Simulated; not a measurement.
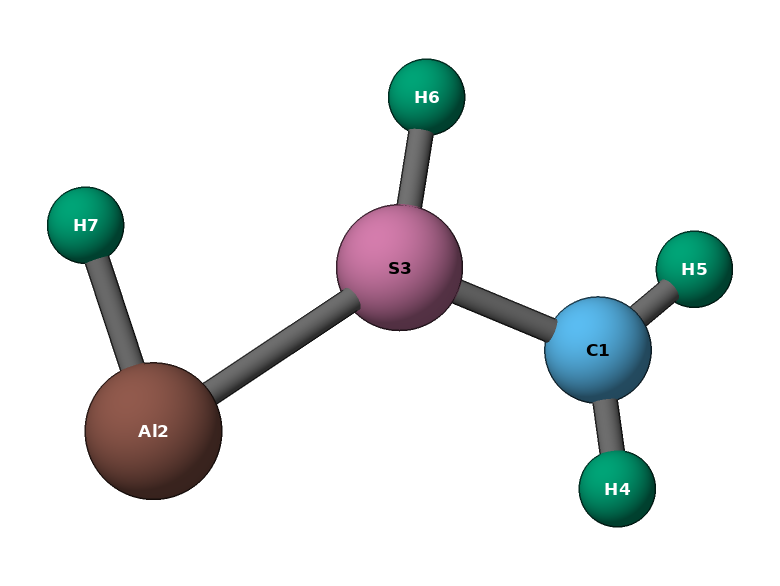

The questions are on Mulliken charges. Charge 0, doublet. Computed geometry: PBE-D4/def2-SVP optimisation. No frequency run is at hand to confirm it as a minimum. Method: UKS PBE-D4/def2-SVP.

Give the Mulliken charges atom by atom.

```
atom  value (e)
  C1      −0.19
 Al2       0.12
  S3      −0.02
  H4       0.11
  H5       0.09
  H6       0.10
  H7      −0.21
```

Mulliken values depend strongly on the basis set and can even reverse the polarity of a bond.

Cost: the run behind this (7 atoms in its input) took 16 s (wall time) on 2 threads of Intel Xeon Platinum 8488C. The host was shared, so the time is rough. The program was a development build.
